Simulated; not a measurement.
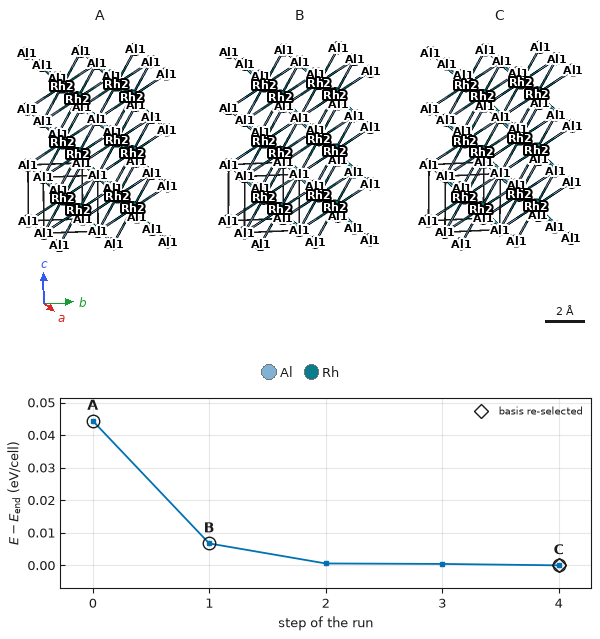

Frames of a relaxation of solid AlRh (a generated structure, set up in R-3m) (coarse preliminary run), marked on the history of the run. A ball-and-stick model of the cell of the calculation, repeated 2 × 2 × 3 with one cell outlined, seen slightly off an axis.

Method: DFT PBE, scalar-relativistic, plane waves, PAW. (plane-wave cutoff 420 eV; k-point mesh 6 × 6 × 6; occupations gaussian; smearing width 0.1 eV; no spin polarisation; cell and atoms relaxed; force threshold 0.04 eV/Å; at most 70 steps)

> What happens along the run?

The atoms keep their places relative to the cell (all moves are under 0.005 Å). The volume changes by +1.9 %, with a = b = c 2.985 → 3.002 Å (+0.6 %), α 91.9° → 90.0°, β 91.9° → 90.0°, γ 91.9° → 90.0°. Some distances before and after: Al1–Rh2 2.497 → 2.599 Å, Al1–Rh2 (another image) 2.614 → 2.600 Å. The space group (tolerance 0.01 Å) goes from R-3m (No. 166) to Pm-3m (No. 221). The energy falls by 44.4 meV per cell of the calculation in 3 accepted moves (4 points after the start). All forces vanish by symmetry, so only the cell relaxes. The pressure goes from 4.45 to 0.01 GPa. The SCF was repeated once at an unchanged geometry on a basis and grid sized afresh for the cell, which shifted the energy by 0.4 meV per cell of the calculation at most. The run took 4.8 s on 1 thread of Intel(R) Xeon(R) Platinum 8259CL CPU @ 2.50GHz (Skylake/Cascade Lake) (shared host), peak memory 0.36 GiB. From step 0 to 1: volume +1.9 %, energy −37.6 meV per cell of the calculation. From step 1 to 4: energy −6.7 meV per cell of the calculation.
